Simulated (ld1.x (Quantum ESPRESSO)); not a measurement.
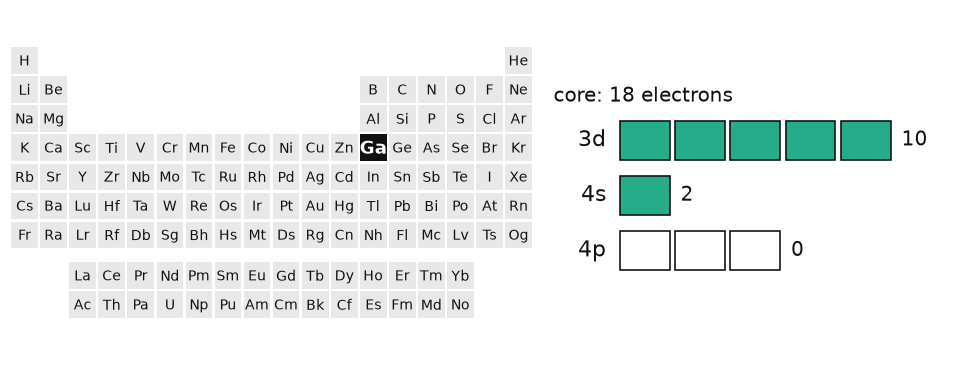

Left, the place of gallium in the periodic table; right, the valence shells of the reference configuration: a box for each of the 2l + 1 orbitals, shaded by the share of the shell that is filled, with the electron count at the right.

# Pseudopotential generation for Ga (part 1 of 2)

System: gallium (Ga, Z = 31), core [Ar], reference valence 3d10 4s2 4p0 (an ion of charge +1), valence charge 13.
Method: TM potential, PBE, scalar-relativistic, made with ld1.x (Quantum ESPRESSO) 7.5.

**Input file**
```
 &input
   title='Ga', zed=31., rel=1, dft='PBE', iswitch=3,
   config='[Ar] 3d10 4s2 4p0',
   nld=3, rlderiv=2.60, eminld=-4.0, emaxld=5.0, deld=0.02
 /
 &inputp
   pseudotype=2, tm=.true., lloc=0,
   nlcc=.true., new_core_ps=.true., rcore=0.85,
   file_pseudopw='Ga.UPF', file_wfcaegen='ae.wfc', file_wfcncgen='nc.wfc', file_beta='beta', file_chi='chi'
 /
3
4P  2  1   0.00   0.00  2.40  2.40  0.0
3D  3  2  10.00   0.00  1.30  1.30  0.0
4S  1  0   2.00   0.00  1.95  1.95  0.0
 &test
   configts(1)='3d10 4s2 4p0'
 /
```

**Input of the test run**
```
 &input
   title='Ga', zed=31., rel=1, dft='PBE', iswitch=2,
   config='[Ar] 3d10 4s2 4p0'
 /
 &test
   file_pseudo='Ga.UPF', nconf=8,
   configts(1)='3d10 4s2 4p0',
   configts(2)='3d10 4s2 4p1',
   configts(3)='3d10 4s1 4p0',
   configts(4)='3d10 4s0 4p0',
   configts(5)='3d10 4s0 4p3',
   configts(6)='3d9 4s2 4p1',
   configts(7)='3d10 4s1 4p2',
   configts(8)='3d10 4s1 4p1'
 /
```

Launched with:
```bash
ld1.x < Ga.in > Ga.out
```

**The program's output**
```
     Program LD1 v.7.5
     --------------------------- All-electron run ----------------------------

     Ga
     scalar relativistic calculation

     atomic number is 31.00
     dft =PBE   lsd =0 sic =0 latt =0  beta=0.20 tr2=1.0E-14
     Exchange-correlation= PBE
                           (   1   4   3   4   0   0   0)
     mesh =1205 r(mesh) = 101.09016 a.u. xmin = -7.00 dx = 0.01250
     1 Ry =  13.60569312 eV, c = 137.03599908

     n l     nl                  e(Ry)          e(Ha)          e(eV)
     1 0     1S 1( 2.00)      -752.5018      -376.2509    -10238.3081
     2 0     2S 1( 2.00)       -93.3869       -46.6935     -1270.5938
     2 1     2P 1( 6.00)       -81.3714       -40.6857     -1107.1147
     3 0     3S 1( 2.00)       -11.4956        -5.7478      -156.4063
     3 1     3P 1( 6.00)        -7.8749        -3.9375      -107.1435
     3 2     3D 1(10.00)        -2.0155        -1.0077       -27.4221
     4 0     4S 1( 2.00)        -1.2003        -0.6002       -16.3315
     4 1     4P 1( 0.00)        -0.6665        -0.3332        -9.0678

     final scf error:  8.5E-16 reached in  30 iterations

     Etot =   -3887.461073 Ry,   -1943.730537 Ha,  -52891.602393 eV

     Ekin =    3953.595456 Ry,    1976.797728 Ha,   53791.406505 eV
     Encl =   -9350.328861 Ry,   -4675.164431 Ha, -127217.705088 eV
     Eh   =    1659.851181 Ry,     829.925591 Ha,   22583.425801 eV
     Exc  =    -150.578849 Ry,     -75.289425 Ha,   -2048.729611 eV

     normalization and overlap integrals

     s(1S/1S) =  1.000000  <r> =   0.0486  <r2> =    0.0032  r(max) =   0.0319
     s(2S/2S) =  1.000000  <r> =   0.2178  <r2> =    0.0560  r(max) =   0.1833
     s(2P/2P) =  1.000000  <r> =   0.1907  <r2> =    0.0446  r(max) =   0.1464
     s(3S/3S) =  1.000000  <r> =   0.6519  <r2> =    0.4907  r(max) =   0.5647
     s(3P/3P) =  1.000000  <r> =   0.6792  <r2> =    0.5443  r(max) =   0.5647
     s(3D/3D) =  1.000000  <r> =   0.8075  <r2> =    0.8524  r(max) =   0.5305
     s(4S/4S) =  1.000000  <r> =   2.2170  <r2> =    5.6519  r(max) =   1.8515
     s(4P/4P) =  1.000000  <r> =   2.8611  <r2> =    9.5287  r(max) =   2.3187

     ------------------------ End of All-electron run ------------------------

     --------------------- Generating NC pseudopotential ---------------------

      Generating local pot.: lloc=0, matching radius rcloc =   1.9500

      Computing core charge for nlcc:

       r > 0.85 : true rho core
      Core charge pseudized with two Bessel functions
      Integrated core pseudo-charge :  10.36

      Wfc   4P  rcut= 2.377  Using Troullier-Martins method

      Wfc   3D  rcut= 1.305  Using Troullier-Martins method

     ------------------- End of pseudopotential generation -------------------

     --------------------------- All-electron run ----------------------------

     Ga
     scalar relativistic calculation

     atomic number is 31.00
     dft =PBE   lsd =0 sic =0 latt =0  beta=0.20 tr2=1.0E-14
     Exchange-correlation= PBE
                           (   1   4   3   4   0   0   0)
     mesh =1205 r(mesh) = 101.09016 a.u. xmin = -7.00 dx = 0.01250
     1 Ry =  13.60569312 eV, c = 137.03599908

     n l     nl                  e(Ry)          e(Ha)          e(eV)
     1 0     1S 1( 2.00)      -752.5018      -376.2509    -10238.3081
     2 0     2S 1( 2.00)       -93.3869       -46.6935     -1270.5938
     2 1     2P 1( 6.00)       -81.3714       -40.6857     -1107.1147
     3 0     3S 1( 2.00)       -11.4956        -5.7478      -156.4063
     3 1     3P 1( 6.00)        -7.8749        -3.9375      -107.1435
     3 2     3D 1(10.00)        -2.0155        -1.0077       -27.4221
     4 0     4S 1( 2.00)        -1.2003        -0.6002       -16.3315
     4 1     4P 1( 0.00)        -0.6665        -0.3332        -9.0678

     final scf error:  8.5E-16 reached in  30 iterations

     Etot =   -3887.461073 Ry,   -1943.730537 Ha,  -52891.602393 eV

     Ekin =    3953.595456 Ry,    1976.797728 Ha,   53791.406505 eV
     Encl =   -9350.328861 Ry,   -4675.164431 Ha, -127217.705088 eV
     Eh   =    1659.851181 Ry,     829.925591 Ha,   22583.425801 eV
     Exc  =    -150.578849 Ry,     -75.289425 Ha,   -2048.729611 eV

     normalization and overlap integrals

     s(1S/1S) =  1.000000  <r> =   0.0486  <r2> =    0.0032  r(max) =   0.0319
     s(2S/2S) =  1.000000  <r> =   0.2178  <r2> =    0.0560  r(max) =   0.1833
     s(2P/2P) =  1.000000  <r> =   0.1907  <r2> =    0.0446  r(max) =   0.1464
     s(3S/3S) =  1.000000  <r> =   0.6519  <r2> =    0.4907  r(max) =   0.5647
     s(3P/3P) =  1.000000  <r> =   0.6792  <r2> =    0.5443  r(max) =   0.5647
     s(3D/3D) =  1.000000  <r> =   0.8075  <r2> =    0.8524  r(max) =   0.5305
     s(4S/4S) =  1.000000  <r> =   2.2170  <r2> =    5.6519  r(max) =   1.8515
     s(4P/4P) =  1.000000  <r> =   2.8611  <r2> =    9.5287  r(max) =   2.3187

     ------------------------ End of All-electron run ------------------------

     Computing logarithmic derivative in   2.61113
     Computing logarithmic derivative in   2.61113
     Computing the partial wave expansion
       no projector for channel:   0
     R is outside the sphere for l=    1 j= 0.00
     R is outside the sphere for l=    2 j= 0.00

     ---------------------- Testing the pseudopotential ----------------------

     Ga
     scalar relativistic calculation

     atomic number is 31.00   valence charge is 13.00
     dft =PBE   lsd =0 sic =0 latt =0  beta=0.20 tr2=1.0E-14
     mesh =1205 r(mesh) = 101.09016 xmin = -7.00 dx = 0.01250

     n l     nl             e AE (Ry)        e PS (Ry)    De AE-PS (Ry)
     3 2     3D   1(10.00)       -2.01549       -2.01549        0.00001
     1 0     4S   1( 2.00)       -1.20034       -1.20034        0.00000
     2 1     4P   1( 0.00)       -0.66647       -0.66647        0.00000

     eps = 4.4E-15  iter = 10

     Etot =   -3887.461073 Ry,   -1943.730537 Ha,  -52891.602393 eV
     Etotps =  -175.983533 Ry,     -87.991767 Ha,   -2394.377946 eV

     Ekin =     190.877060 Ry,      95.438530 Ha,    2597.014698 eV
     Encl =    -221.426790 Ry,    -110.713395 Ha,   -3012.664952 eV
     Ehrt =     131.055345 Ry,      65.527672 Ha,    1783.098804 eV
     Ecxc =     -53.934923 Ry,     -26.967461 Ha,    -733.822010 eV
     (Ecc =     -25.439329 Ry,     -12.719665 Ha,    -346.119707 eV)
     Epseu=    -222.554225 Ry,    -111.277112 Ha,   -3028.004485 eV

     ---------------------- End of pseudopotential test ----------------------
```

**Output of the test run (extracts)**
```
     ---------------------- Testing the pseudopotential ----------------------

     Ga
     scalar relativistic calculation

     atomic number is 31.00   valence charge is 13.00
     dft =PBE   lsd =0 sic =0 latt =0  beta=0.20 tr2=1.0E-14
     mesh =1205 r(mesh) = 101.09016 xmin = -7.00 dx = 0.01250

     n l     nl             e AE (Ry)        e PS (Ry)    De AE-PS (Ry)
     3 2     3D   1(10.00)       -2.01549       -2.01549        0.00001
     1 0     4S   1( 2.00)       -1.20034       -1.20034        0.00000
     2 1     4P   1( 0.00)       -0.66647       -0.66647        0.00000

     eps = 3.4E-17  iter =  9

     Etot =   -3887.461073 Ry,   -1943.730537 Ha,  -52891.602393 eV
     Etotps =  -175.983532 Ry,     -87.991766 Ha,   -2394.377933 eV

     Ekin =     190.877061 Ry,      95.438530 Ha,    2597.014711 eV
     Encl =    -221.426790 Ry,    -110.713395 Ha,   -3012.664949 eV
     Ehrt =     131.055345 Ry,      65.527672 Ha,    1783.098802 eV
     Ecxc =     -53.934923 Ry,     -26.967461 Ha,    -733.822010 eV
     (Ecc =     -25.439329 Ry,     -12.719665 Ha,    -346.119707 eV)
     Epseu=    -222.554225 Ry,    -111.277112 Ha,   -3028.004486 eV

     ---------------------- End of pseudopotential test ----------------------

     ---------------------- Testing the pseudopotential ----------------------

     Ga
     scalar relativistic calculation

     atomic number is 31.00   valence charge is 13.00
     dft =PBE   lsd =0 sic =0 latt =0  beta=0.20 tr2=1.0E-14
     mesh =1205 r(mesh) = 101.09016 xmin = -7.00 dx = 0.01250

     n l     nl             e AE (Ry)        e PS (Ry)    De AE-PS (Ry)
     3 2     3D   1(10.00)       -1.40782       -1.41166        0.00384
     1 0     4S   1( 2.00)       -0.65769       -0.65767       -0.00002
     2 1     4P   1( 1.00)       -0.18956       -0.18953       -0.00003

     eps = 9.7E-16  iter = 11

     Etot =   -3887.879138 Ry,   -1943.939569 Ha,  -52897.290452 eV
     Etotps =  -176.401608 Ry,     -88.200804 Ha,   -2400.066150 eV
     dEtot_ae =      -0.418065 Ry
     dEtot_ps =      -0.418076 Ry,   Delta E=       0.000012 Ry

     Ekin =     191.015247 Ry,      95.507624 Ha,    2598.894835 eV
     Encl =    -229.420019 Ry,    -114.710009 Ha,   -3121.418373 eV
     Ehrt =     138.519708 Ry,      69.259854 Ha,    1884.656639 eV
     Ecxc =     -54.279820 Ry,     -27.139910 Ha,    -738.514568 eV
     (Ecc =     -25.439329 Ry,     -12.719665 Ha,    -346.119707 eV)
     Epseu=    -222.236725 Ry,    -111.118363 Ha,   -3023.684683 eV

     ---------------------- End of pseudopotential test ----------------------

     ---------------------- Testing the pseudopotential ----------------------

     Ga
     scalar relativistic calculation

     atomic number is 31.00   valence charge is 13.00
     dft =PBE   lsd =0 sic =0 latt =0  beta=0.20 tr2=1.0E-14
     mesh =1205 r(mesh) = 101.09016 xmin = -7.00 dx = 0.01250

     n l     nl             e AE (Ry)        e PS (Ry)    De AE-PS (Ry)
     3 2     3D   1(10.00)       -2.89274       -2.88912       -0.00361
     1 0     4S   1( 1.00)       -1.91606       -1.91736        0.00130
     2 1     4P   1( 0.00)       -1.30377       -1.30464        0.00087

     eps = 1.7E-15  iter =  7

     Etot =   -3885.908206 Ry,   -1942.954103 Ha,  -52870.474558 eV
     Etotps =  -174.430012 Ry,     -87.215006 Ha,   -2373.241220 eV
     dEtot_ae =       1.552867 Ry
     dEtot_ps =       1.553520 Ry,   Delta E=      -0.000653 Ry

     Ekin =     191.714334 Ry,      95.857167 Ha,    2608.406396 eV
     Encl =    -209.758762 Ry,    -104.879381 Ha,   -2853.913349 eV
     Ehrt =     121.080270 Ry,      60.540135 Ha,    1647.380992 eV
     Ecxc =     -53.418007 Ry,     -26.709003 Ha,    -726.789010 eV
     (Ecc =     -25.439329 Ry,     -12.719665 Ha,    -346.119707 eV)
     Epseu=    -224.047847 Ry,    -112.023923 Ha,   -3048.326249 eV

     ---------------------- End of pseudopotential test ----------------------

     ---------------------- Testing the pseudopotential ----------------------

     Ga
     scalar relativistic calculation

     atomic number is 31.00   valence charge is 13.00
     dft =PBE   lsd =0 sic =0 latt =0  beta=0.20 tr2=1.0E-14
     mesh =1205 r(mesh) = 101.09016 xmin = -7.00 dx = 0.01250

     n l     nl             e AE (Ry)        e PS (Ry)    De AE-PS (Ry)
     3 2     3D   1(10.00)       -3.85756       -3.85429       -0.00327
     1 0     4S   1( 0.00)       -2.68834       -2.69392        0.00558  !
     2 1     4P   1( 0.00)       -1.99942       -2.00344        0.00401

     eps = 3.9E-16  iter =  7

     Etot =   -3883.609747 Ry,   -1941.804873 Ha,  -52839.202424 eV
     Etotps =  -172.128245 Ry,     -86.064122 Ha,   -2341.924076 eV
     dEtot_ae =       3.851327 Ry
     dEtot_ps =       3.855287 Ry,   Delta E=      -0.003961 Ry

     Ekin =     192.748326 Ry,      96.374163 Ha,    2622.474571 eV
     Encl =    -196.919634 Ry,     -98.459817 Ha,   -2679.228112 eV
     Ehrt =     110.895937 Ry,      55.447969 Ha,    1508.816090 eV
     Ecxc =     -52.890947 Ry,     -26.445474 Ha,    -719.617997 eV
     (Ecc =     -25.439329 Ry,     -12.719665 Ha,    -346.119707 eV)
     Epseu=    -225.961926 Ry,    -112.980963 Ha,   -3074.368628 eV

     ---------------------- End of pseudopotential test ----------------------

     ---------------------- Testing the pseudopotential ----------------------

     Ga
     scalar relativistic calculation

     atomic number is 31.00   valence charge is 13.00
     dft =PBE   lsd =0 sic =0 latt =0  beta=0.20 tr2=1.0E-14
     mesh =1205 r(mesh) = 101.09016 xmin = -7.00 dx = 0.01250

     n l     nl             e AE (Ry)        e PS (Ry)    De AE-PS (Ry)
     3 2     3D   1(10.00)       -1.67078       -1.67728        0.00650  !
     1 0     4S   1( 0.00)       -0.80735       -0.80784        0.00048
     2 1     4P   1( 3.00)       -0.29537       -0.29537        0.00000

     eps = 7.9E-15  iter =  9

     Etot =   -3886.896388 Ry,   -1943.448194 Ha,  -52883.919460 eV
     Etotps =  -175.418357 Ry,     -87.709179 Ha,   -2386.688337 eV
     dEtot_ae =       0.564685 Ry
     dEtot_ps =       0.565175 Ry,   Delta E=      -0.000490 Ry

     Ekin =     192.700738 Ry,      96.350369 Ha,    2621.827107 eV
     Encl =    -225.802892 Ry,    -112.901446 Ha,   -3072.204850 eV
     Ehrt =     135.433402 Ry,      67.716701 Ha,    1842.665310 eV
     Ecxc =     -54.082665 Ry,     -27.041332 Ha,    -735.832137 eV
     (Ecc =     -25.439329 Ry,     -12.719665 Ha,    -346.119707 eV)
     Epseu=    -223.666941 Ry,    -111.833471 Ha,   -3043.143766 eV

     ---------------------- End of pseudopotential test ----------------------
```

(Continued in part 2.) Outcome of the run: generated.

The run behind this took 2.3 s on one thread (processor not recorded).
